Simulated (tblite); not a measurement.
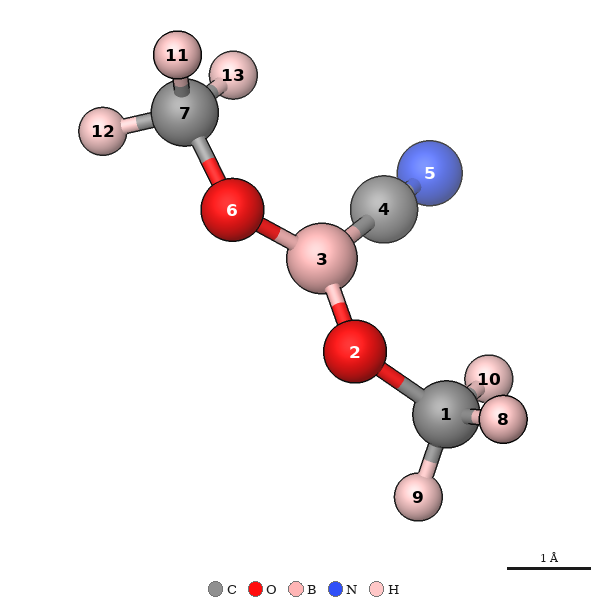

Orthographic view. Depth is shown by fading: the farther an atom, the more it takes the colour of the background. The computed structure is the end point of a GFN2-xTB optimisation. A GFN2-xTB frequency run at this geometry shows a minimum.

Write a Z-matrix (Å, degrees) in the order of the atom numbers, with these reference atoms: 2 to 1; 3 to 2, 1; 4 to 3, 2, 1; 5 to 4, 2, 3; 6 to 3, 2, 1; 7 to 6, 3, 2; 8 to 1, 2, 3; 9 to 1, 8, 2; 10 to 1, 9, 8; 11 to 7, 6, 3; 12 to 7, 11, 6; 13 to 7, 11, 12.

```
C  
O    1   1.406
B    2   1.345   1   125.0
C    3   1.564   2   121.9   1    -0.1
N    4   1.147   2   153.4   3   179.7
O    3   1.345   2   116.3   1  -179.9
C    6   1.406   3   125.0   2  -179.8
H    1   1.093   2   108.5   3   120.9
H    1   1.092   8   108.9   2  -118.0
H    1   1.094   9   109.3   8   119.4
H    7   1.092   6   108.3   3  -126.5
H    7   1.093  11   109.0   6   118.1
H    7   1.094  11   109.4  12   119.3
```

Cost: the GFN2-xTB harmonic vibrations run behind this (13 atoms in its input) took 0.48 s on one thread of Arm Neoverse N1, with a peak memory of 0.18 GiB. The host was shared with other jobs, which can slow a run.
